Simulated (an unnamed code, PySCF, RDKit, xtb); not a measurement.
**GaSiH3ClO+: a search for the lowest isomer**

Only the formula GaSiH3ClO+ is given (charge +1). Aim: find the structure of lowest free energy at 298.15 K, then its properties.

Plan: many cheap relaxations first (GFN2-xTB), then density-functional screening, relaxation at B3LYP-D3(BJ)/def2-SVP, vibrations and a final energy. The numbers are computed, not measured.

8 further runs of the same task are left out: 1 for a known fault of the program, 7 set aside as unsound or not needed.

## (1) Drawing up candidates

A program enumerates the bonding patterns with one Lewis structure each (two rings at most, one unusual centre or charged pair), with their diastereomers. O–O, O–halogen and N–halogen bonds and N–N–N chains are not drawn. That gives 33 candidates.

c064 [OH][GaH][SiH+]Cl; c121 [SiH2+][O][GaH][Cl]; c147 [OH2+][Si][GaH][Cl] (triplet); c162 [Cl][Ga@@H-]1[OH+][SiH+]1; c212 [OH2+][Si][GaH][Cl]; c235 [OH2+][Si@H](Cl)[Ga] (triplet); c271 Cl[SiH+][O][GaH2]; c284 O[Si+](Cl)[GaH2]; c308 [Cl][Ga]1[OH+][SiH2]1; c334 Cl[Si][OH+][GaH2]; c335 O[SiH+][GaH][Cl]; c398 Cl[SiH2][OH+][Ga] (triplet); c402 Cl/[Si+]=[O+]\[GaH3-]; c416 [OH2+][Ga]([SiH])[Cl] (triplet); c421 Cl[Si][OH+][GaH2] (triplet); c426 Cl[Si+]1[OH+][GaH2-]1; c525 [OH+]=[Si+][GaH2-][Cl]; c529 [SiH3][O][Ga+][Cl]; c557 [OH2+][GaH][Si]Cl; c637 Cl[SiH2][O][GaH+]; c662 [OH2+][Ga]([SiH])[Cl]; c713 [SiH+]=[O+][GaH2-][Cl]; c732 [OH2+][GaH][Si]Cl (triplet); c743 Cl[SiH2][OH+][Ga]; c762 [OH][Ga]([SiH2+])[Cl]; c794 O[Si@H](Cl)[GaH+]; c798 [OH2+][Si@H](Cl)[Ga]; c834 Cl[Si@@H]1[OH+][GaH]1; c851 [SiH][OH+][GaH][Cl]; c898 Cl/[Si+]=[O+]/[GaH3-]; c946 [OH][Ga+][SiH2]Cl; c962 [SiH][OH+][GaH][Cl] (triplet); c984 O[SiH2][Ga+][Cl].

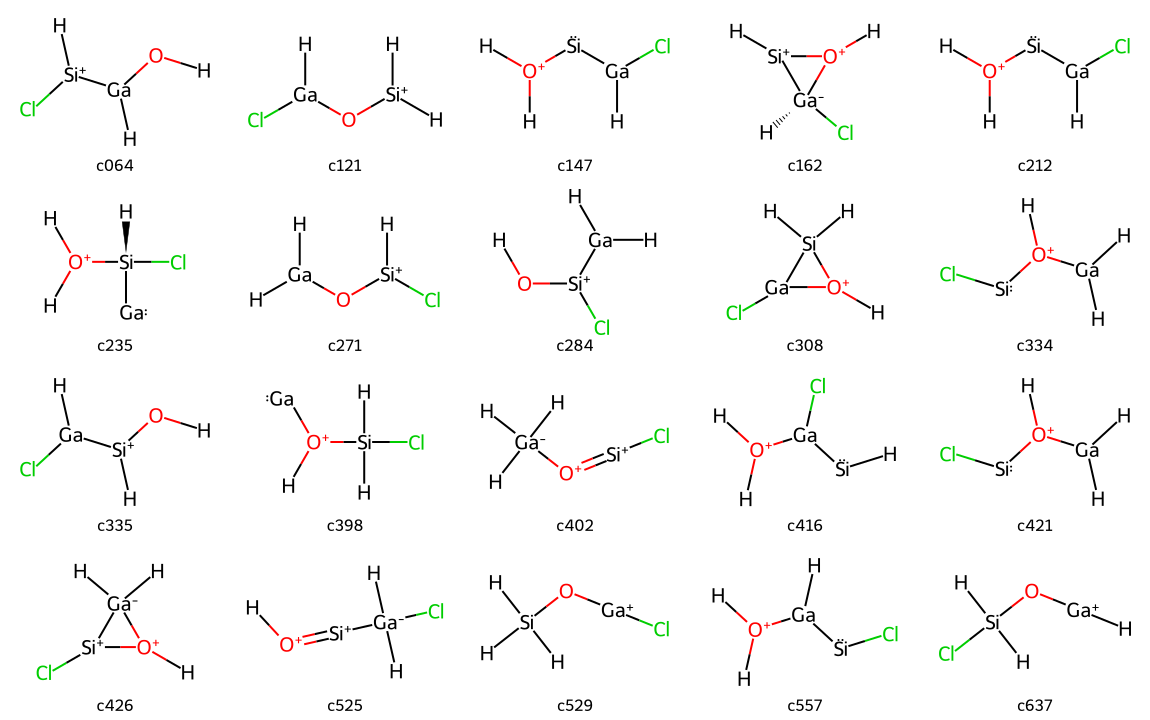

Structural formulas of the candidates (the first 20).

Candidates are built by distance geometry, with a force field where one applies, in up to four conformers (letters a to d). 8 starts with atoms placed at random are added, to find patterns that the rules miss.

## (2) Search with GFN2-xTB

All 83 starts are relaxed the same way. One of them, c834a (enumerated, embedded by distance geometry), in full:

The input, start.xyz:

```xyz
7
c834a
Cl    -0.304258    -0.717961     2.981361
Ga     1.407742     0.125609    -0.149648
O      0.105708    -1.340520    -0.192257
Si    -0.643048    -0.346740     0.966318
H     -1.770883     0.447694     0.573061
H     -0.391111    -1.651974    -0.961432
H      2.812859     0.266213    -0.200858
```

The run is started by

```bash
xtb start.xyz --gfn 2 --opt --chrg 1
```

What it wrote (excerpt; [...] marks lines left out):

```text
* xtb version 6.7.1
[...]
          :  # basis functions                  37          :
[...]
          :  # electrons                        22          :
[...]
          :  Hamiltonian                  GFN2-xTB          :
[...]
          :  net charge                          1          :
          :  unpaired electrons                  0          :
[...]
   *** convergence criteria satisfied after 17 iterations ***
[...]
   *** GEOMETRY OPTIMIZATION CONVERGED AFTER 14 ITERATIONS ***
[...]
   *** convergence criteria satisfied after 3 iterations ***
[...]
         ::                     SUMMARY                     ::
         :::::::::::::::::::::::::::::::::::::::::::::::::::::
         :: total energy             -12.726729895311 Eh    ::
         :: gradient norm              0.000923610939 Eh/a0 ::
         :: HOMO-LUMO gap              2.348145176159 eV    ::
         ::.................................................::
         :: SCC energy               -12.777379574911 Eh    ::
         :: -> isotropic ES            0.129953135193 Eh    ::
         :: -> anisotropic ES         -0.007469163658 Eh    ::
         :: -> anisotropic XC         -0.004192141995 Eh    ::
         :: -> dispersion             -0.004135819307 Eh    ::
         :: repulsion energy           0.050649679600 Eh    ::
         :: add. restraining           0.000000000000 Eh    ::
         :: total charge               1.000000000000 e     ::
         :::::::::::::::::::::::::::::::::::::::::::::::::::::
[...]
        11        2.0000           -0.5473005             -14.8928 (HOMO)
        12                         -0.4610077             -12.5447 (LUMO)
[...]
          | TOTAL ENERGY              -12.726729895311 Eh   |
          | GRADIENT NORM               0.000923610939 Eh/α |
          | HOMO-LUMO GAP               2.348145176159 eV   |
           -------------------------------------------------
[...]
```

## (3) The minima found

83 of the 83 relaxations converged; 30 ended on a minimum already found. 53 distinct structures remain, the lowest 22 here:

| label | start | SMILES after | spin | energy (kcal/mol) | note |
| --- | --- | --- | --- | --- | --- |
| c268 | random | [OH][SiH2][Cl][Ga] ‡ | singlet | 0.0 |  |
| c029 | random | [SiH2][O][Ga][ClH] ‡ | singlet | 6.8 |  |
| c743a | drawn | Cl[SiH2][OH+][Ga] | singlet | 9.8 |  |
| c946a | drawn | Cl[SiH2][OH+][Ga] | singlet | 9.9 | bonds changed |
| c121b | drawn | [SiH2][O][GaH][Cl] ‡ | singlet | 24.6 |  |
| c762a | drawn | O[SiH2][Ga+][Cl] | singlet | 31.2 | bonds changed |
| c984c | drawn | O[SiH2][Ga+][Cl] | singlet | 32.3 |  |
| c585 | random | [H][H].[OH][Si][Cl][Ga] ‡ | singlet | 36.3 | fell apart |
| c873 | random | [OH][SiH][Ga][ClH] ‡ | singlet | 38.8 |  |
| c798a | drawn | [Cl][SiH][Ga].[OH2] ‡ | singlet | 48.9 | loosely bound |
| c271b | drawn | [Cl][SiH][O][GaH2] ‡ | singlet | 50.1 |  |
| c460 | random | [SiH][OH][Ga][ClH] ‡ | singlet | 51.8 |  |
| c212c | drawn | [H][H].[OH][Si][Ga][Cl] ‡ | singlet | 53.6 | fell apart |
| c851b | drawn | O[SiH+][GaH][Cl] | singlet | 54.3 | bonds changed |
| c335c | drawn | O[SiH+][GaH][Cl] | singlet | 56.5 |  |
| c335a | drawn | O[SiH+][GaH][Cl] | singlet | 56.7 |  |
| c529a | drawn | [SiH3][O][Ga+][Cl] | singlet | 57.3 |  |
| c713b | drawn | [Cl][SiH][O][GaH2] ‡ | singlet | 60.1 | bonds changed |
| c334b | drawn | [OH]1[Si][Cl][GaH2]1 ‡ | singlet | 61.5 | bonds changed |
| c957 | random | [OH2][SiH][Cl][Ga] ‡ | singlet | 63.1 |  |
| c662a | drawn | [OH2].[SiH][Ga][Cl] ‡ | singlet | 63.7 | loosely bound |
| c851a | drawn | [SiH][OH+][GaH][Cl] | singlet | 67.1 |  |

‡ marks the bonded skeleton alone, with all bonds drawn single: no Lewis structure was assigned that passes a check against the bond lengths.

GFN2-xTB has no spin polarisation, so it can't rank spin states and is rough for open shells.

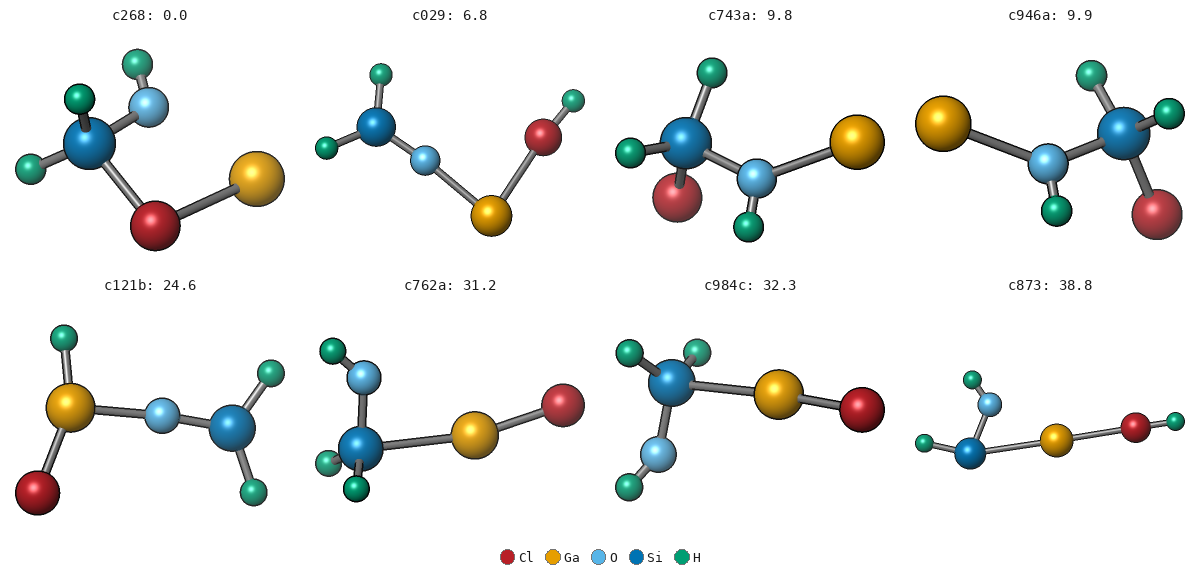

The 8 lowest minima that did not fall apart, with their GFN2-xTB energies in kcal/mol.

## (4) Second filter: single points

A choice of the minima (the low ones first, few conformers of a pattern, up to a cap) and the lowest that fell apart get a single point at r2SCAN-D4/def2-SVP on the tight-binding geometry, and one at HF/STO-3G for comparison. The lowest singlets are also tried as triplets at the same geometry (label ending in t). The first, c268:

The input, input.yaml:

```yaml
crystal:
  periodic: [false, false, false]
  atoms:
    - symbol: Cl
      position_ang: [2.162100, -0.223079, 0.135391]
    - symbol: Ga
      position_ang: [1.951553, 1.925690, -1.368013]
    - symbol: O
      position_ang: [-0.173088, 0.782307, -0.810596]
    - symbol: Si
      position_ang: [0.121675, -0.555806, 0.144381]
    - symbol: H
      position_ang: [-0.180557, -1.763054, -0.607123]
    - symbol: H
      position_ang: [-0.407669, -0.325504, 1.479183]
    - symbol: H
      position_ang: [-1.077565, 0.997386, -1.056423]
basis:
  gaussian:
    orbitals: def2-SVP
total_charge: 1
hamiltonian:
  xc: r2scan
  dispersion: d4
scf:
  lower_state_search: "off"
output:
  orbitals: {seedname: orbitals}
```

The run is started by

```bash
dft run input.yaml --threads 1 --pin off --max-ram 2610MiB --events-out events.jsonl --progress --plain --runs-dir runs
```

What it wrote (excerpt; [...] marks lines left out):

```text
Warning: RAYON_NUM_THREADS=1 ignored (pool sized by the plan → 1); use --threads N
Functional definition: r2SCAN
  name "r2SCAN"
[...]
1063 factors; their error is unknown
[...]
mean field -74852.68105196 eV, -2750.7852916902 hartree, gradient 7.7e-6 eV, S^2 0.000000; 0 other end points of the search recorded, 0 dependent functions left out
reference -74852.68106342 eV, -2750.7852921111 hartree; 36, 36 occupied and 61, 61 virtual orbitals, 1063 factors
Total energy: -74852.72310760 eV, -2750.7868372062 hartree
Checks for a lower state left out: stability, starts, cluster_reference, orbital_swaps, neighbouring_geometries, increment
```

Run time: 1.6 s. Hardware: 1 thread of Intel Xeon 6975P-C (Granite Rapids), shared host.

Relative energies in kcal/mol, each column from its lowest structure that stays in one piece:

| label | SMILES | spin | GFN2-xTB | HF/STO-3G | r2SCAN-D4/def2-SVP |
| --- | --- | --- | --- | --- | --- |
| c268 | [OH][SiH2][Cl][Ga] ‡ | singlet | 0.0 | 8.6 | 0.0 |
| c743a | Cl[SiH2][OH+][Ga] | singlet | 9.8 | 8.5 | 2.3 |
| c946a | Cl[SiH2][OH+][Ga] | singlet | 9.9 | 8.9 | 2.7 |
| c984c | O[SiH2][Ga+][Cl] | singlet | 32.3 | 19.4 | 25.5 |
| c762a | O[SiH2][Ga+][Cl] | singlet | 31.2 | 16.5 | 25.8 |
| c121b | [SiH2][O][GaH][Cl] ‡ | singlet | 24.6 | 0.0 | 30.7 |
| c585 | [H][H].[OH][Si][Cl][Ga] ‡ | singlet | 36.3 | 47.3 | 39.1 |
| c029 | [SiH2][O][Ga][ClH] ‡ | singlet | 6.8 | 101.4 | 51.4 |
| c873 | [OH][SiH][Ga][ClH] ‡ | singlet | 38.8 | 108.9 | 72.3 |
| c268t | [OH][SiH2][Cl][Ga] ‡ | triplet | – | – | 95.0 |
| c743at | Cl[SiH2][OH+][Ga] | triplet | – | – | 98.5 |

‡ marks the bonded skeleton alone, with all bonds drawn single: no Lewis structure was assigned that passes a check against the bond lengths.

## (5) Patterns that tight binding lost

Some ordinary bonding patterns rearranged or fell apart under GFN2-xTB. Their starts are relaxed at r2SCAN-D4/def2-SVP instead (label ending in r). The first, c637ar:

The input, input.yaml:

```yaml
crystal:
  periodic: [false, false, false]
  atoms:
    - symbol: Cl
      position_ang: [-1.362729, 0.371157, 1.303544]
    - symbol: Ga
      position_ang: [1.928461, 0.022211, 1.073805]
    - symbol: O
      position_ang: [0.991318, -0.517024, -0.457462]
    - symbol: Si
      position_ang: [-0.596260, -1.042801, -0.020161]
    - symbol: H
      position_ang: [-0.510817, -2.395921, 0.679973]
    - symbol: H
      position_ang: [-1.337997, -1.137922, -1.193582]
    - symbol: H
      position_ang: [1.995380, 1.492817, 1.745412]
basis:
  gaussian:
    orbitals: def2-SVP
total_charge: 1
hamiltonian:
  xc: r2scan
  dispersion: d4
scf:
  lower_state_search: "off"
relax:
  f_tol: 0.01
output:
  orbitals: {seedname: orbitals}
```

The run is started by

```bash
dft run input.yaml --threads 1 --pin off --max-ram 2610MiB --events-out events.jsonl --progress --plain --runs-dir runs
```

What it wrote (excerpt; [...] marks lines left out):

```text
Warning: RAYON_NUM_THREADS=1 ignored (pool sized by the plan → 1); use --threads N
[...]
Functional definition: r2SCAN
  name "r2SCAN"
[...]
1063 factors; their error is unknown
[...]
mean field -74850.31284448 eV, -2750.6982616704 hartree, gradient 9.9e-6 eV, S^2 0.000000; 0 other end points of the search recorded, 0 dependent functions left out
[...]
reference -74850.31285613 eV, -2750.6982620983 hartree; 36, 36 occupied and 61, 61 virtual orbitals, 1063 factors
[...]
Atom 3 at    -0.504275    -1.279881    -0.099669 Å, force    -0.000165    -0.001588    -0.000996 eV/Å
Atom 4 at    -0.768181    -2.569472     0.562146 Å, force     0.000629     0.000479    -0.000302 eV/Å
Atom 5 at    -1.287844    -0.915885    -1.293071 Å, force     0.000833     0.000150     0.000223 eV/Å
Atom 6 at     2.237543     1.550737     1.656163 Å, force     0.001971     0.001958     0.000973 eV/Å
Dipole moment:     0.055881    -0.002439    -0.017757 e Å
Checks for a lower state left out: stability, starts, cluster_reference, orbital_swaps, neighbouring_geometries, increment
```

Wall time 23 s (1 thread of Intel Xeon 6975P-C (Granite Rapids), shared host).

Energies at r2SCAN-D4/def2-SVP after that relaxation, from the lowest structure of the screen (which was not relaxed at this level):

| label | SMILES | spin | energy (kcal/mol) |
| --- | --- | --- | --- |
| c637ar | [O]1[SiH2][Cl][GaH]1 ‡ | singlet | 15.3 |
| c762ar | [OH][Ga]([SiH2+])[Cl] | singlet | 62.6 |
| c946ar | [OH][Ga+][SiH2]Cl | singlet | 35.3 |
| c834ar | Cl[Si@@H]1[OH+][GaH]1 | singlet | 29.9 |

‡ marks the bonded skeleton alone, with all bonds drawn single: no Lewis structure was assigned that passes a check against the bond lengths.

[end of part 1 of 3]
